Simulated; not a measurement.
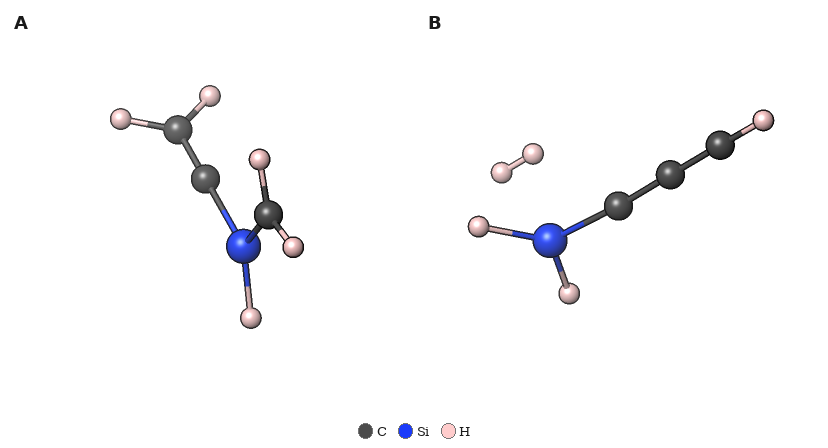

2 stationary structures of one formula. The species has charge +1 and is a spin singlet. Geometries: PBE-D4/def2-SVP. Electronic energies: PBE-D4/def2-SVP, without zero-point energy. No frequency run is at hand to confirm each as a minimum. Each is one conformer, not always the lowest.

### Rank them by energy, lowest first.

A is lowest; B lies 236.4 kJ/mol above it.

Time and hardware: of two timed runs behind this, the shorter took 18 s of wall time and the longer 21 s, on 2 threads of Arm Neoverse V2 or Intel Xeon Platinum 8259CL. Shared hosts; development build.
